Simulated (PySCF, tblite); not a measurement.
# C6H8Cl3GaO3Ti, an adsorbate on a surface model (gallia monomer): infrared bands, NMR shifts, interaction energy and electronic excitations, part 2 of 4

tblite 0.8.0 and PySCF 2.14.0. Atoms count from 0, parts from 1. Earlier steps stand in the parts before.

### 4 Shielding tensors: PBE0/pcSseg-1

The job: settings as JSON, then the geometry in Å.

```
{"job": {"kind": "nmr", "xc": "PBE0", "basis": "pcSseg-1"}, "charge": 0, "multiplicity": 1, "parts": [{"atoms": "0-9", "charge": 0, "multiplicity": 1}, {"atoms": "10-21", "charge": 0, "multiplicity": 1}]}
O      2.163667     0.142793     1.433174
Ga     0.805999    -0.618113     0.655669
O     -0.486182    -1.416997     1.594916
O      0.830336    -1.817147    -0.735480
Ti    -0.772062    -1.698651    -1.223483
Cl    -2.884578    -1.795246    -0.796194
Cl    -0.871485    -1.411924    -3.358712
Cl    -0.567663     0.593034    -0.687072
H      2.896562     0.501214     0.932875
H     -0.600863    -1.365405     2.543642
C      1.392172    -4.492522    -1.708810
C      1.387815    -4.589580    -0.324819
C      0.196569    -4.491503     0.378952
C     -1.000160    -4.291918    -0.299938
C     -1.002215    -4.192868    -1.699501
C      0.204633    -4.296953    -2.399362
H      2.322056    -4.576661    -2.251848
H      2.315029    -4.744400     0.207126
H      0.196476    -4.582051     1.456420
H     -1.940441    -4.283858     0.245185
H     -1.947554    -4.159671    -2.246652
H      0.202928    -4.258073    -3.482968
```

With the program's defaults for keys left out, this is: GIAO PBE0/pcSseg-1 NMR shielding, non-relativistic, gas phase.

Log:

```text
coarse grid: 100216 points
cycle   1  E = -4611.9680180035  dE =  1.938e+00  |g| = 1.892e+00  |ddm| = 5.154e+00
cycle   2  E = -4591.2018667722  dE =  2.077e+01  |g| = 1.066e+01  |ddm| = 4.757e+00
cycle   3  E = -4612.1313944846  dE = -2.093e+01  |g| = 1.623e+00  |ddm| = 4.322e+00
cycle   4  E = -4612.3409880587  dE = -2.096e-01  |g| = 1.025e+00  |ddm| = 1.693e+00
cycle   5  E = -4612.5278750796  dE = -1.869e-01  |g| = 2.076e-01  |ddm| = 7.563e-01
cycle   6  E = -4612.5358339068  dE = -7.959e-03  |g| = 9.859e-02  |ddm| = 2.604e-01
cycle   7  E = -4612.5374526812  dE = -1.619e-03  |g| = 4.807e-02  |ddm| = 9.102e-02
cycle   8  E = -4612.5378782835  dE = -4.256e-04  |g| = 1.163e-02  |ddm| = 3.536e-02
cycle   9  E = -4612.5379043070  dE = -2.602e-05  |g| = 3.042e-03  |ddm| = 1.011e-02
cycle  10  E = -4612.5379058276  dE = -1.521e-06  |g| = 1.689e-03  |ddm| = 3.952e-03
final grid: 205632 points
cycle  11  E = -4612.5379441574  dE =  2.798e-06  |g| = 4.099e-03  |ddm| = 6.043e-03
cycle  12  E = -4612.5379164634  dE =  2.769e-05  |g| = 1.244e-02  |ddm| = 1.190e-02
cycle  13  E = -4612.5379469204  dE = -3.046e-05  |g| = 1.963e-03  |ddm| = 9.133e-03
cycle  14  E = -4612.5379478450  dE = -9.246e-07  |g| = 1.115e-04  |ddm| = 1.752e-03
cycle  15  E = -4612.5379478468  dE = -1.855e-09  |g| = 2.435e-05  |ddm| = 9.746e-05
cycle  16  E = -4612.5379478469  dE = -7.913e-11  |g| = 1.617e-05  |ddm| = 3.269e-05
converged SCF energy = -4612.5379478469

GIAO shielding tensors (ppm)
atom      isotropic    diamagn.    paramagn.     s11        s22        s33       span
  0 O      332.757     393.263     -60.507    315.587    335.130    347.553     31.966
  1 Ga    1530.667    2643.360   -1112.693   1320.622   1447.124   1824.256    503.634
  2 O      291.536     397.349    -105.813    273.042    283.750    317.815     44.773
  3 O     -435.373     419.101    -854.473   -897.623   -547.724    139.229   1036.852
  4 Ti    -594.799    1611.819   -2206.618  -1072.714   -516.849   -194.835    877.879
  5 Cl     196.018    1153.870    -957.852   -265.652    142.419    711.287    976.938
  6 Cl      59.082    1153.688   -1094.605   -787.366    228.322    736.291   1523.657
  7 Cl     719.529    1152.491    -432.962    342.311    781.587   1034.689    692.378
  8 H       30.773      33.455      -2.681     21.374     23.961     46.986     25.612
  9 H       29.853      34.155      -4.303     21.629     24.152     43.777     22.147
 10 C       46.161     247.267    -201.106    -64.332     23.362    179.453    243.785
 11 C       42.962     249.493    -206.530    -73.810     23.132    179.566    253.376
 12 C       42.500     246.042    -203.542    -70.137     17.591    180.045    250.182
 13 C       43.785     253.144    -209.358    -59.998     15.338    176.016    236.015
 14 C       52.435     264.943    -212.507    -42.942     30.837    169.411    212.353
 15 C       36.466     251.020    -214.554    -72.575      5.376    176.598    249.173
 16 H       23.735      26.874      -3.139     21.268     23.167     26.771      5.503
 17 H       23.841      28.035      -4.195     21.715     22.905     26.902      5.186
 18 H       23.619      28.443      -4.824     21.855     22.792     26.210      4.355
 19 H       23.136      31.569      -8.432     19.890     22.918     26.601      6.711
 20 H       23.267      33.881     -10.614     19.583     23.284     26.933      7.351
 21 H       23.354      29.438      -6.083     20.712     22.534     26.816      6.104

== part 1 alone, relaxed ==
coarse grid: 54304 points
cycle   1  E = -4380.0746535204  dE =  7.520e-01  |g| = 1.854e+00  |ddm| = 3.823e+00
cycle   2  E = -4359.3404686489  dE =  2.073e+01  |g| = 1.054e+01  |ddm| = 4.708e+00
cycle   3  E = -4380.2603023229  dE = -2.092e+01  |g| = 1.546e+00  |ddm| = 4.223e+00
cycle   4  E = -4380.4747201557  dE = -2.144e-01  |g| = 8.453e-01  |ddm| = 1.407e+00
cycle   5  E = -4380.6011630206  dE = -1.264e-01  |g| = 1.874e-01  |ddm| = 6.477e-01
cycle   6  E = -4380.6079369931  dE = -6.774e-03  |g| = 7.473e-02  |ddm| = 1.998e-01
cycle   7  E = -4380.6089142167  dE = -9.772e-04  |g| = 3.042e-02  |ddm| = 5.897e-02
cycle   8  E = -4380.6090386905  dE = -1.245e-04  |g| = 1.131e-02  |ddm| = 1.906e-02
cycle   9  E = -4380.6090638532  dE = -2.516e-05  |g| = 2.178e-03  |ddm| = 8.174e-03
cycle  10  E = -4380.6090645314  dE = -6.782e-07  |g| = 1.026e-03  |ddm| = 1.762e-03
final grid: 106152 points
cycle  11  E = -4380.6090951917  dE =  6.237e-07  |g| = 2.182e-03  |ddm| = 2.258e-03
cycle  12  E = -4380.6090891651  dE =  6.027e-06  |g| = 6.071e-03  |ddm| = 5.177e-03
cycle  13  E = -4380.6090958256  dE = -6.661e-06  |g| = 1.154e-03  |ddm| = 4.213e-03
cycle  14  E = -4380.6090960723  dE = -2.467e-07  |g| = 5.666e-05  |ddm| = 7.384e-04
cycle  15  E = -4380.6090960729  dE = -6.630e-10  |g| = 9.044e-06  |ddm| = 5.635e-05
converged SCF energy = -4380.6090960729

GIAO shielding tensors (ppm)
atom      isotropic    diamagn.    paramagn.     s11        s22        s33       span
  0 O      345.292     390.212     -44.920    313.813    332.036    390.027     76.213
  1 Ga    1537.831    2639.382   -1101.552   1297.862   1438.640   1876.989    579.127
  2 O      299.393     391.674     -92.281    274.236    306.631    317.312     43.076
  3 O     -438.640     405.294    -843.935   -789.991   -709.582    183.651    973.642
  4 Ti    -629.859    1607.732   -2237.591   -940.891   -592.549   -356.139    584.752
  5 Cl     152.249    1149.482    -997.233   -592.785    156.268    893.264   1486.049
  6 Cl     148.439    1149.182   -1000.743   -642.280    224.595    863.003   1505.283
  7 Cl     668.300    1149.099    -480.799    231.427    861.134    912.338    680.911
  8 H       30.702      30.590       0.112     20.975     23.701     47.429     26.455
  9 H       29.629      29.902      -0.273     20.649     23.100     45.139     24.490

== part 2 alone, relaxed ==
coarse grid: 10240 points
cycle   1  E = -231.8681876637  dE =  1.011e+00  |g| = 3.279e-01  |ddm| = 3.331e+00
cycle   2  E = -231.8690725687  dE = -8.849e-04  |g| = 3.418e-01  |ddm| = 8.359e-01
cycle   3  E = -231.8997927444  dE = -3.072e-02  |g| = 1.657e-02  |ddm| = 3.407e-01
cycle   4  E = -231.8998446847  dE = -5.194e-05  |g| = 4.428e-03  |ddm| = 2.254e-02
cycle   5  E = -231.8998490325  dE = -4.348e-06  |g| = 2.248e-04  |ddm| = 4.729e-03
final grid: 99480 points
cycle   6  E = -231.9354449812  dE = -2.395e-05  |g| = 6.704e-03  |ddm| = 3.552e-02
cycle   7  E = -231.9354441124  dE =  8.688e-07  |g| = 7.094e-03  |ddm| = 1.413e-02
cycle   8  E = -231.9354572339  dE = -1.312e-05  |g| = 3.280e-04  |ddm| = 6.938e-03
cycle   9  E = -231.9354572474  dE = -1.347e-08  |g| = 2.083e-04  |ddm| = 4.450e-04
cycle  10  E = -231.9354572596  dE = -1.219e-08  |g| = 3.358e-05  |ddm| = 2.247e-04
cycle  11  E = -231.9354572599  dE = -2.852e-10  |g| = 9.728e-06  |ddm| = 3.880e-05
converged SCF energy = -231.9354572599

GIAO shielding tensors (ppm)
atom      isotropic    diamagn.    paramagn.     s11        s22        s33       span
  0 C       53.002     253.033    -200.031    -59.279     39.290    178.994    238.273
  1 C       53.005     253.027    -200.023    -59.237     39.231    179.019    238.256
  2 C       53.005     253.026    -200.022    -59.262     39.272    179.004    238.265
  3 C       53.006     253.030    -200.024    -59.251     39.247    179.021    238.271
  4 C       52.994     253.037    -200.043    -59.308     39.294    178.997    238.305
  5 C       52.982     253.039    -200.058    -59.327     39.269    179.004    238.331
  6 H       24.057      30.598      -6.540     20.831     24.293     27.047      6.216
  7 H       24.058      30.596      -6.538     20.832     24.295     27.048      6.216
  8 H       24.056      30.596      -6.539     20.832     24.292     27.046      6.214
  9 H       24.059      30.599      -6.540     20.833     24.295     27.050      6.217
 10 H       24.058      30.601      -6.543     20.833     24.291     27.050      6.217
 11 H       24.059      30.603      -6.544     20.834     24.291     27.052      6.217
```

Wall time 4.6 min (1 thread of Intel Xeon Platinum 8488C, shared host); peak memory 2.6 GiB.

Shifts follow as δ = σ(reference) − σ, with reference shieldings (ppm) from runs at the same level and on the same kind of geometry: ¹H TMS 31.72, ¹³C TMS 186.9, ¹⁷O H2O 336.1, ³⁵Cl HCl 950. The references are single molecules in the gas phase, so shifts against H2O, NH3, PH3, H3PO4 or CFCl3 are not on the usual liquid scales and can be off by tens of ppm.

| atoms | environment | σ (ppm) | δ (ppm) |
| --- | --- | --- | --- |
| C15 | carbon bonded to 2 C, H | 36.5 | 150.5 |
| C12 | carbon bonded to 2 C, H | 42.5 | 144.4 |
| C11 | carbon bonded to 2 C, H | 43.0 | 144.0 |
| C13 | carbon bonded to 2 C, H | 43.8 | 143.1 |
| C10 | carbon bonded to 2 C, H | 46.2 | 140.8 |
| C14 | carbon bonded to 2 C, Ti, H | 52.4 | 134.5 |
| H19 | hydrogen on a carbon bonded to 2 C | 23.14 | 8.58 |
| H20 | hydrogen on a carbon bonded to 2 C, Ti | 23.27 | 8.45 |
| H21 | hydrogen on a carbon bonded to 2 C | 23.35 | 8.36 |
| H18 | hydrogen on a carbon bonded to 2 C | 23.62 | 8.10 |
| H16 | hydrogen on a carbon bonded to 2 C | 23.74 | 7.98 |
| H17 | hydrogen on a carbon bonded to 2 C | 23.84 | 7.88 |
| H9 | hydrogen on an oxygen bonded to Ga | 29.85 | 1.86 |
| H8 | hydrogen on an oxygen bonded to Ga | 30.77 | 0.94 |
| O3 | oxygen bonded to Ga, Ti | -435.4 | 771.5 |
| O2 | oxygen bonded to Ga, H | 291.5 | 44.5 |
| O0 | oxygen bonded to Ga, H | 332.8 | 3.3 |
| Ga1 |  | 1531 | – |
| Ti4 |  | -595 | – |
| Cl6 | chlorine bonded to Ti | 59 | 891 |
| Cl5 | chlorine bonded to Ti | 196 | 754 |
| Cl7 | chlorine bonded to Ga, Ti | 720 | 230 |

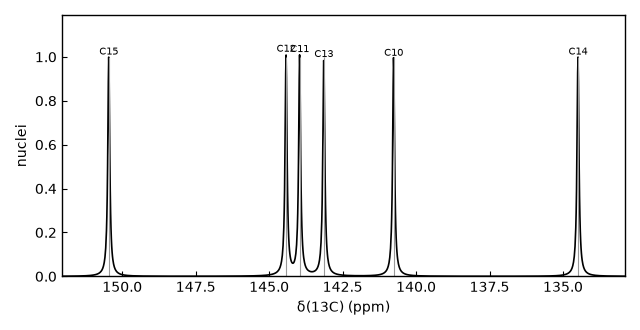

¹³C lines at the computed shifts, without couplings. Lines are broadened to a width of 0.08 ppm (Lorentzian).

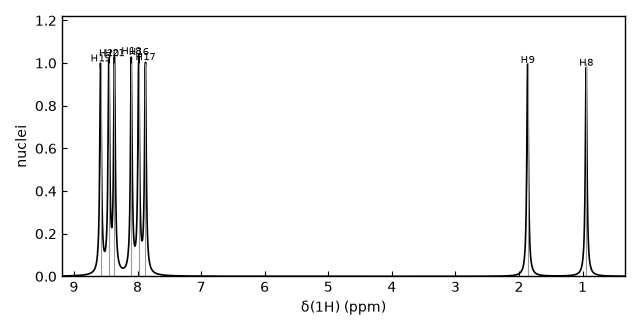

¹H lines at the computed shifts, without couplings. Lines are broadened to a width of 0.03 ppm (Lorentzian).

The run also stored atomic charges by several schemes (e):

| atoms | Mulliken | IAO | Hirshfeld | ESP fit |
| --- | --- | --- | --- | --- |
| O0 | -0.64 | -0.76 | -0.37 | -0.73 |
| Ga1 | 1.25 | 1.03 | 0.53 | 0.92 |
| O2 | -0.66 | -0.80 | -0.36 | -0.74 |
| O3 | -0.73 | -0.62 | -0.35 | -0.37 |
| Ti4 | 0.77 | 1.20 | 0.43 | 0.33 |
| Cl5 | -0.27 | -0.38 | -0.18 | -0.20 |
| Cl6 | -0.25 | -0.31 | -0.14 | -0.15 |
| Cl7 | -0.25 | -0.26 | -0.08 | -0.16 |
| C10 | -0.04 | -0.12 | -0.02 | -0.20 |
| C11 | -0.05 | -0.11 | -0.02 | -0.07 |
| C12 | -0.02 | -0.12 | -0.02 | -0.11 |
| C13 | -0.08 | -0.15 | -0.03 | -0.12 |
| C14 | -0.20 | -0.21 | -0.05 | -0.09 |
| C15 | -0.02 | -0.13 | -0.02 | -0.06 |

Hirshfeld charges:

O0 -0.37; Ga1 0.53; O2 -0.36; O3 -0.35; Ti4 0.43; Cl5 -0.18; Cl6 -0.14; Cl7 -0.08; H8 0.16; H9 0.16; C10 -0.02; C11 -0.02; C12 -0.02; C13 -0.03; C14 -0.05; C15 -0.02; H16 0.06; H17 0.06; H18 0.06; H19 0.06; H20 0.06; H21 0.06

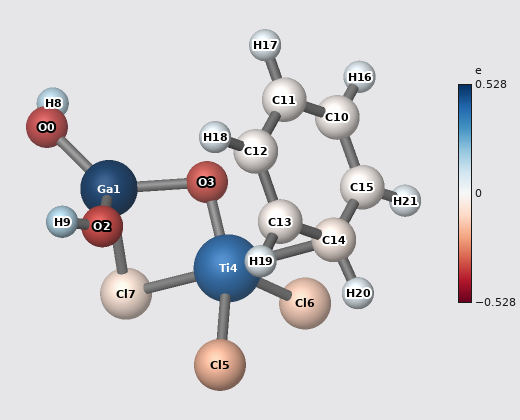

Hirshfeld charges, as colours on the atoms.

Mayer bond orders: O0–Ga1 0.94, Ga1–O2 0.84, Ga1–O3 0.55, O3–Ti4 1.26, Ti4–Cl5 1.17, Ti4–Cl6 1.20, Ti4–Cl7 0.79, C10–C11 1.42, C11–C12 1.43, C12–C13 1.41, C13–C14 1.29, C14–C15 1.32, C15–C10 1.43, Ga1–Cl7 0.37, Ti4–C14 0.24.

Ring of atoms C10, C11, C12, C13, C14, C15: NICS(0) -7.4, NICS(1) -10.7, NICS(1)zz -27.2 ppm (means of both faces).

What binding changes (parts relaxed alone, same level, their own basis):

| atom | σ alone (ppm) | σ in the cluster | shift on binding (ppm) |
| --- | --- | --- | --- |
| Cl6 | 148.44 | 59.08 | +89.36 |
| Cl7 | 668.30 | 719.53 | -51.23 |
| Cl5 | 152.25 | 196.02 | -43.77 |
| Ti4 | -629.86 | -594.80 | -35.06 |
| C15 | 52.98 | 36.47 | +16.52 |
| H19 | 24.06 | 23.14 | +0.92 |
| H20 | 24.06 | 23.27 | +0.79 |
| H21 | 24.06 | 23.35 | +0.70 |
| H18 | 24.06 | 23.62 | +0.44 |

[end of part 2 of 4]
